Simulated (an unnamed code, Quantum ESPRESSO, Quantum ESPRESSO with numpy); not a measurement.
# Quantum ESPRESSO and the unnamed code on the carriers of ZrC (invented, zincblende type), part 2 of 4

Wanted: the same band-edge quantities of ZrC (invented, zincblende type) from two programs at one cell.

Quantum ESPRESSO 7.5 and the unnamed code; DFT PBE, scalar-relativistic, plane waves, PseudoDojo stringent norm-conserving pseudopotentials (the session's first sound run).

So far. Step 2 (Ground state, Quantum ESPRESSO): At this level the gap is 0.49 eV on the k-mesh of the self-consistent run, which can miss the band edges.

### Step 3. Bands over the whole zone, Quantum ESPRESSO

A mesh of 22×22×22 points at fixed density shows where the extrema lie and feeds the interpolation.

File nscf.in:

```
&control
  verbosity = 'high'
   calculation = 'nscf'
   prefix = 'x'
   outdir = './tmp'
   pseudo_dir = './pseudo'
/
&system
  nbnd = 16
   ibrav = 0
   nat = 2
   ntyp = 2
   ecutwfc = 82.0
   occupations = 'fixed'
/
&electrons
  diago_full_acc = .true.
  diago_thr_init = 1.0d-9
   conv_thr = 1.0d-12
   mixing_beta = 0.7
   electron_maxstep = 100
/
ATOMIC_SPECIES
 Zr     91.2240  Zr.upf
 C      12.0110  C.upf
CELL_PARAMETERS angstrom
     0.000000000    2.545836114    2.545836114
     2.545836114    0.000000000    2.545836114
     2.545836114    2.545836114    0.000000000
ATOMIC_POSITIONS crystal
 Zr     0.000000000   0.000000000   0.000000000
 C      0.250000000   0.250000000   0.250000000
K_POINTS automatic
 22 22 22 0 0 0
```

On the command line:

```sh
$ OMP_NUM_THREADS=1 mpirun -n 4 pw.x -nk 4 -in nscf.in > nscf.out
```

The program printed:

```text
[banner, memory and clock lines left out]
Program PWSCF v.7.5

     Atomic positions and unit cell read from directory:
     ./tmp/x.save/

     Message from routine setup:
     using ibrav=0 with symmetry is DISCOURAGED, use correct ibrav instead

     G-vector sticks info

     bravais-lattice index     =            0
     lattice parameter (alat)  =       6.8037  a.u.
     unit-cell volume          =     222.6988 (a.u.)^3
     number of atoms/cell      =            2
     number of atomic types    =            2
     number of electrons       =        16.00
     number of Kohn-Sham states=           16
     kinetic-energy cutoff     =      82.0000  Ry
     charge density cutoff     =     328.0000  Ry
     Exchange-correlation= PBE
                           (   1   4   3   4   0   0   0)

     celldm(1)=   6.803687  celldm(2)=   0.000000  celldm(3)=   0.000000
     celldm(4)=   0.000000  celldm(5)=   0.000000  celldm(6)=   0.000000

     crystal axes: (cart. coord. in units of alat)
               a(1) = (   0.000000   0.707107   0.707107 )
               a(2) = (   0.707107   0.000000   0.707107 )
               a(3) = (   0.707107   0.707107   0.000000 )

     reciprocal axes: (cart. coord. in units 2 pi/alat)
               b(1) = ( -0.707107  0.707107  0.707107 )
               b(2) = (  0.707107 -0.707107  0.707107 )
               b(3) = (  0.707107  0.707107 -0.707107 )

     PseudoPot. # 1 for Zr read from file:
     ./pseudo/Zr.upf
     Pseudo is Norm-conserving + core correction, Zval = 12.0
     Using radial grid of 1622 points,  6 beta functions with:
                l(1) =   0
                l(2) =   0
                l(3) =   1
                l(4) =   1
                l(5) =   2
                l(6) =   2

     PseudoPot. # 2 for C  read from file:
     ./pseudo/C.upf
     Pseudo is Norm-conserving + core correction, Zval =  4.0
     Using radial grid of 1248 points,  4 beta functions with:
                l(1) =   0
                l(2) =   0
                l(3) =   1
                l(4) =   1

     atomic species   valence    mass     pseudopotential
     Zr               12.00    91.22400     Zr( 1.00)
     C                 4.00    12.01100     C ( 1.00)

     24 Sym. Ops. (no inversion) found

   Cartesian axes

     site n.     atom                  positions (alat units)
         1        Zr     tau(   1) = (   0.0000000   0.0000000   0.0000000  )
         2        C      tau(   2) = (   0.3535534   0.3535534   0.3535534  )

   Crystallographic axes

     site n.     atom                  positions (cryst. coord.)
         1        Zr     tau(   1) = (  0.0000000  0.0000000  0.0000000  )
         2        C      tau(   2) = (  0.2500000  0.2500000  0.2500000  )

     number of k points=   328
                       cart. coord. in units 2pi/alat
        k(    1) = (   0.0000000   0.0000000   0.0000000), wk =   0.0001878
        k(    2) = (   0.0321412   0.0321412  -0.0321412), wk =   0.0015026
        k(    3) = (   0.0642824   0.0642824  -0.0642824), wk =   0.0015026
        k(    4) = (   0.0964237   0.0964237  -0.0964237), wk =   0.0015026
        k(    5) = (   0.1285649   0.1285649  -0.1285649), wk =   0.0015026
        k(    6) = (   0.1607061   0.1607061  -0.1607061), wk =   0.0015026
        [...]

                       cryst. coord.
        k(    1) = (   0.0000000   0.0000000   0.0000000), wk =   0.0001878
        k(    2) = (  -0.0000000  -0.0000000   0.0454545), wk =   0.0015026
        k(    3) = (  -0.0000000  -0.0000000   0.0909091), wk =   0.0015026
        k(    4) = (  -0.0000000  -0.0000000   0.1363636), wk =   0.0015026
        k(    5) = (  -0.0000000  -0.0000000   0.1818182), wk =   0.0015026
        k(    6) = (  -0.0000000  -0.0000000   0.2272727), wk =   0.0015026
        [...]

     Dense  grid:    22227 G-vectors     FFT dimensions: (  40,  40,  40)

     The potential is recalculated from file :
     ./tmp/x.save/charge-density

     Starting wfcs are   14 randomized atomic wfcs +    2 random wfcs

     Band Structure Calculation
     Davidson diagonalization with overlap

     Computing kpt #:     1  of    82 on this pool

     Computing kpt #:     2  of    82 on this pool

     Computing kpt #:     3  of    82 on this pool

     Computing kpt #:     4  of    82 on this pool

     Computing kpt #:     5  of    82 on this pool

     Computing kpt #:     6  of    82 on this pool

     Computing kpt #:     7  of    82 on this pool

     Computing kpt #:     8  of    82 on this pool

     Computing kpt #:     9  of    82 on this pool

     Computing kpt #:    10  of    82 on this pool

     Computing kpt #:    11  of    82 on this pool

     Computing kpt #:    12  of    82 on this pool

     Computing kpt #:    13  of    82 on this pool

     Computing kpt #:    14  of    82 on this pool

     Computing kpt #:    15  of    82 on this pool

     Computing kpt #:    16  of    82 on this pool

[...]
Computing kpt #:    75  of    82 on this pool

     Computing kpt #:    76  of    82 on this pool

     Computing kpt #:    77  of    82 on this pool

     Computing kpt #:    78  of    82 on this pool

     Computing kpt #:    79  of    82 on this pool

     Computing kpt #:    80  of    82 on this pool

     Computing kpt #:    81  of    82 on this pool

     Computing kpt #:    82  of    82 on this pool

     ethr =  1.00E-09,  avg # of iterations = 28.0

     End of band structure calculation

          k = 0.0000 0.0000 0.0000 (  2741 PWs)   bands (ev):

   -37.2124 -15.1251 -15.1251 -15.1251   0.9327   8.4998   8.4998   8.4998
    13.8380  13.8380  14.1403  19.1778  19.1778  19.1778  25.0067  25.0067

          k = 0.0321 0.0321-0.0321 (  2737 PWs)   bands (ev):

   -37.2116 -15.1341 -15.1264 -15.1264   0.9611   8.4617   8.5171   8.5171
    13.8125  13.8125  14.2366  19.1188  19.2154  19.2154  24.5956  25.0032

          k = 0.0643 0.0643-0.0643 (  2761 PWs)   bands (ev):

   -37.2094 -15.1603 -15.1299 -15.1299   1.0436   8.3614   8.5668   8.5668
    13.7460  13.7460  14.5058  18.9605  19.3084  19.3084  23.7788  25.0013

          k = 0.0964 0.0964-0.0964 (  2773 PWs)   bands (ev):

   -37.2059 -15.2012 -15.1355 -15.1355   1.1724   8.2323   8.6427   8.6427
    13.6646  13.6646  14.8919  18.7529  19.4040  19.4040  22.8339  25.0263

     [... levels at further points cut ...]
          k =-0.7071 0.3214-0.0000 (  2786 PWs)   bands (ev):

   -37.1616 -15.4532 -15.3647 -15.2808   2.6168   8.1234   9.4799  10.7263
    11.2914  13.8153  15.3390  16.5357  18.1264  23.0031  23.1641  23.7876

     highest occupied, lowest unoccupied level (ev):    10.7812   11.2658

     XML data file, pseudopotentials, collected wavefunctions
```

Numbers from this step:

```yaml
gap_on_the_band_mesh: 0.4846 eV
```

### Step 4. Effective masses, Quantum ESPRESSO

Central differences along 13 directions give the curvature at each extremum. Two step lengths are used, which the caption names.

bands.in, as its differences from nscf.in of step 3:

```diff
@@ -2,3 +2,3 @@
   verbosity = 'high'
-   calculation = 'nscf'
+   calculation = 'bands'
    prefix = 'x'
@@ -32,3 +32,12 @@
  C      0.250000000   0.250000000   0.250000000
-K_POINTS automatic
- 22 22 22 0 0 0
+K_POINTS crystal
+ 212
+   0.000000000  0.407232543 -0.407232543 1
+   0.000000000  0.423439839 -0.391025247 1
+   0.016207296  0.407232543 -0.391025247 1
+   0.016207296  0.423439839 -0.407232543 1
+   0.011460289  0.418692832 -0.384311965 1
+  -0.011460289  0.418692832 -0.407232543 1
+   0.011460289  0.430153121 -0.395772254 1
+  -0.011460289  0.407232543 -0.395772254 1
+      [... 204 more points cut here ...]
```

On the command line:

```sh
$ OMP_NUM_THREADS=1 mpirun -n 4 pw.x -nk 4 -in bands.in > bands.out
```

The program printed:

```text
[banner, memory and clock lines left out]
Program PWSCF v.7.5

     Atomic positions and unit cell read from directory:
     ./tmp/x.save/

     Message from routine setup:
     using ibrav=0 with symmetry is DISCOURAGED, use correct ibrav instead

     G-vector sticks info

     bravais-lattice index     =            0
     lattice parameter (alat)  =       6.8037  a.u.
     unit-cell volume          =     222.6988 (a.u.)^3
     number of atoms/cell      =            2
     number of atomic types    =            2
     number of electrons       =        16.00
     number of Kohn-Sham states=           16
     kinetic-energy cutoff     =      82.0000  Ry
     charge density cutoff     =     328.0000  Ry
     Exchange-correlation= PBE
                           (   1   4   3   4   0   0   0)

     celldm(1)=   6.803687  celldm(2)=   0.000000  celldm(3)=   0.000000
     celldm(4)=   0.000000  celldm(5)=   0.000000  celldm(6)=   0.000000

     crystal axes: (cart. coord. in units of alat)
               a(1) = (   0.000000   0.707107   0.707107 )
               a(2) = (   0.707107   0.000000   0.707107 )
               a(3) = (   0.707107   0.707107   0.000000 )

     reciprocal axes: (cart. coord. in units 2 pi/alat)
               b(1) = ( -0.707107  0.707107  0.707107 )
               b(2) = (  0.707107 -0.707107  0.707107 )
               b(3) = (  0.707107  0.707107 -0.707107 )

     PseudoPot. # 1 for Zr read from file:
     ./pseudo/Zr.upf
     Pseudo is Norm-conserving + core correction, Zval = 12.0
     Using radial grid of 1622 points,  6 beta functions with:
                l(1) =   0
                l(2) =   0
                l(3) =   1
                l(4) =   1
                l(5) =   2
                l(6) =   2

     PseudoPot. # 2 for C  read from file:
     ./pseudo/C.upf
     Pseudo is Norm-conserving + core correction, Zval =  4.0
     Using radial grid of 1248 points,  4 beta functions with:
                l(1) =   0
                l(2) =   0
                l(3) =   1
                l(4) =   1

     atomic species   valence    mass     pseudopotential
     Zr               12.00    91.22400     Zr( 1.00)
     C                 4.00    12.01100     C ( 1.00)

     24 Sym. Ops. (no inversion) found

   Cartesian axes

     site n.     atom                  positions (alat units)
         1        Zr     tau(   1) = (   0.0000000   0.0000000   0.0000000  )
         2        C      tau(   2) = (   0.3535534   0.3535534   0.3535534  )

   Crystallographic axes

     site n.     atom                  positions (cryst. coord.)
         1        Zr     tau(   1) = (  0.0000000  0.0000000  0.0000000  )
         2        C      tau(   2) = (  0.2500000  0.2500000  0.2500000  )

     number of k points=   212
                       cart. coord. in units 2pi/alat
        k(    1) = (  -0.0000000  -0.5759138   0.5759138), wk =   0.0094340
        k(    2) = (   0.0229206  -0.5759138   0.5759138), wk =   0.0094340
        k(    3) = (  -0.0000000  -0.5529932   0.5759138), wk =   0.0094340
        k(    4) = (  -0.0000000  -0.5759138   0.5988344), wk =   0.0094340
        k(    5) = (   0.0162073  -0.5597065   0.5759138), wk =   0.0094340
        k(    6) = (   0.0162073  -0.5921211   0.5759138), wk =   0.0094340
        [...]

                       cryst. coord.
        k(    1) = (   0.0000000   0.4072325  -0.4072325), wk =   0.0094340
        k(    2) = (  -0.0000000   0.4234398  -0.3910252), wk =   0.0094340
        k(    3) = (   0.0162073   0.4072325  -0.3910252), wk =   0.0094340
        k(    4) = (   0.0162073   0.4234398  -0.4072325), wk =   0.0094340
        k(    5) = (   0.0114603   0.4186928  -0.3843120), wk =   0.0094340
        k(    6) = (  -0.0114603   0.4186928  -0.4072325), wk =   0.0094340
        [...]

     Dense  grid:    22227 G-vectors     FFT dimensions: (  40,  40,  40)

     The potential is recalculated from file :
     ./tmp/x.save/charge-density

     Starting wfcs are   14 randomized atomic wfcs +    2 random wfcs

     Band Structure Calculation
     Davidson diagonalization with overlap

     Computing kpt #:     1  of    53 on this pool

     Computing kpt #:     2  of    53 on this pool

     Computing kpt #:     3  of    53 on this pool

     Computing kpt #:     4  of    53 on this pool

     Computing kpt #:     5  of    53 on this pool

     Computing kpt #:     6  of    53 on this pool

     Computing kpt #:     7  of    53 on this pool

     Computing kpt #:     8  of    53 on this pool

     Computing kpt #:     9  of    53 on this pool

     Computing kpt #:    10  of    53 on this pool

     Computing kpt #:    11  of    53 on this pool

     Computing kpt #:    12  of    53 on this pool

     Computing kpt #:    13  of    53 on this pool

     Computing kpt #:    14  of    53 on this pool

     Computing kpt #:    15  of    53 on this pool

     Computing kpt #:    16  of    53 on this pool

[...]
Computing kpt #:    46  of    53 on this pool

     Computing kpt #:    47  of    53 on this pool

     Computing kpt #:    48  of    53 on this pool

     Computing kpt #:    49  of    53 on this pool

     Computing kpt #:    50  of    53 on this pool

     Computing kpt #:    51  of    53 on this pool

     Computing kpt #:    52  of    53 on this pool

     Computing kpt #:    53  of    53 on this pool

     ethr =  1.00E-09,  avg # of iterations = 28.2

     End of band structure calculation

          k =-0.0000-0.5759 0.5759 (  2816 PWs)   bands (ev):

   -37.1620 -15.5012 -15.3297 -15.2599   2.5929   7.5427  10.4497  10.5328
    11.2654  14.5584  14.8255  16.7927  17.1178  22.5127  23.4928  23.8288

          k = 0.0229-0.5759 0.5759 (  2811 PWs)   bands (ev):

   -37.1621 -15.5009 -15.3289 -15.2596   2.5901   7.5437  10.4406  10.4986
    11.3020  14.5668  14.8210  16.7928  17.1384  22.4209  23.5211  23.8679

          k =-0.0000-0.5530 0.5759 (  2814 PWs)   bands (ev):

   -37.1621 -15.4950 -15.3373 -15.2573   2.5907   7.6100  10.3575  10.5010
    11.2721  14.4608  14.8670  16.8793  17.2093  22.4159  23.5469  23.6601

          k =-0.0000-0.5759 0.5988 (  2814 PWs)   bands (ev):

   -37.1619 -15.5066 -15.3222 -15.2630   2.5948   7.4848  10.4726  10.6106
    11.2725  14.6007  14.8494  16.6680  17.0623  22.6098  23.4366  23.9990

     [... levels at further points cut ...]
          k =-0.6806-0.0265-0.0265 (  2785 PWs)   bands (ev):

   -37.1619 -15.5346 -15.2792 -15.2760   2.5873   7.1630  10.7518  10.7548
    11.4136  15.1730  15.2798  16.0219  16.1238  22.7107  23.5204  25.1495

     XML data file, pseudopotentials, collected wavefunctions
```

Numbers from this step:

```yaml
gap: 0.4836 eV
least_direct_gap_at_the_extrema: 0.5569 eV
```

Principal masses from central differences at 0.008 and 0.03 1/Å; none where several bands meet, where no mass tensor could be fitted or where the gap at the point is too small for a parabola; 0.04 and 0.08 1/Å away from Γ, extrapolated to zero step, since the plane-wave count jumps with k; further search points (duplicates, points on the flank of a listed extremum, points without a mass tensor) are left out. Band extrema:

```csv
band,point,k1,k2,k3,valleys in the zone,degeneracy,E - E_VBM (eV),direct gap there (eV),m1 (m_e),m2 (m_e),m3 (m_e),DOS mass of one valley (m_e),conductivity mass (m_e),non-parabolicity (1/eV)
conduction,"(0.1,-0.56,-0.35)",0.0953,0.4439,-0.3486,24,1,0.4836,0.5569,0.208,0.369,10.1,0.92,0.394,-
conduction,Γ-X 0.84,0,0.4177,0.4177,6,1,0.6101,0.8593,0.479,0.479,1.75,0.737,0.632,-
valence,X,0,0.5,0.5,3,2,0,0.6371,-,-,-,-,-,-
```

Cartesian directions of the cell. Directional masses, by row:

```csv
band,point,branch from the edge,offset from the edge (eV),m along 100 (m_e),m along 010 (m_e),m along 001 (m_e),m along 110 (m_e),m along 101 (m_e),m along 011 (m_e),m along 111 (m_e)
conduction,"(0.1,-0.56,-0.35)",1,0,0.208,2.31,0.422,0.381,0.279,1.9,0.512
conduction,Γ-X 0.84,1,0,1.74,0.479,0.479,0.752,0.752,0.479,0.632
valence,X,1,0,0.575,19.2,19.2,1.12,1.12,1.59,0.998
valence,X,2,0,0.575,0.65,0.65,0.609,0.609,1.04,0.821
```

The refined gap is 0.484 eV, 7 meV under the value on the ground-state mesh, which misses an extremum.

### Step 5. Transport from the interpolated bands, Quantum ESPRESSO

Boltzmann transport with one relaxation time: doping only moves the chemical potential, and τ drops out of the Seebeck and Hall coefficients.

This step: DFT PBE, scalar-relativistic, plane waves, PseudoDojo stringent norm-conserving pseudopotentials (Quantum ESPRESSO with numpy post-processing).

This step gave:

| Quantity | Value |
| --- | --- |
| hole density-of-states mass at 300 K | 9.47 m_e, all valleys |
| electron density-of-states mass at 300 K | 8.01 m_e, all valleys; rough where light |
| gap used | 0.4836 eV |

Mean of the diagonal. Seebeck coefficient against n-type doping:

```csv
n-type doping (cm^-3),300 K (μV/K),600 K (μV/K),900 K (μV/K)
1.0e17,-709,-97.4,-45.8
1.0e18,-725,-113,-47.3
3.0e18,-634,-145,-50.8
1.0e19,-530,-243,-62.7
3.0e19,-436,-372,-95.3
1.0e20,-332,-374,-185
3.0e20,-238,-293,-264
1.0e21,-138,-192,-216
```

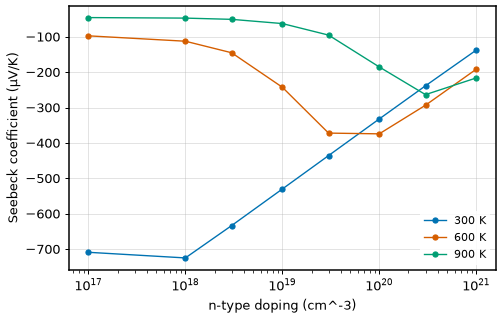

Seebeck coefficient, plotted against n-type doping.

Mean of the diagonal. Seebeck coefficient against p-type doping:

```csv
p-type doping (cm^-3),300 K (μV/K),600 K (μV/K),900 K (μV/K)
1.0e17,427,-94,-45.4
1.0e18,774,-78.5,-43.9
3.0e18,690,-43.5,-40.4
1.0e19,588,77.7,-28.2
3.0e19,493,307,6.9
1.0e20,390,405,120
3.0e20,296,339,263
1.0e21,193,237,250
```

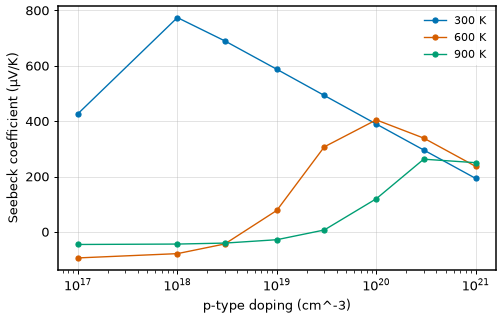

Seebeck coefficient, plotted against p-type doping.

The hot, lightly doped rows show conduction by both carriers. Its onset is set by the gap, which a semilocal level does not get right.

Settings: bands on 22×22×22 points, 2036 star functions (5 a point), sums on 120×120×120; no shift of the gap.

(Continued in part 3 of 4.)

[Launcher and loader lines and one remark on files are left out of these logs.]

[Logs are printed without paths, hosts, clocks, repeated set-up lines and the standing remarks that a program may print on its own settings, such as how far it seeks lower states.]

[Hosts, paths, dates, database ids (printed as entryN), source tags and the programs' standing remarks are cut or masked in the printed files.]
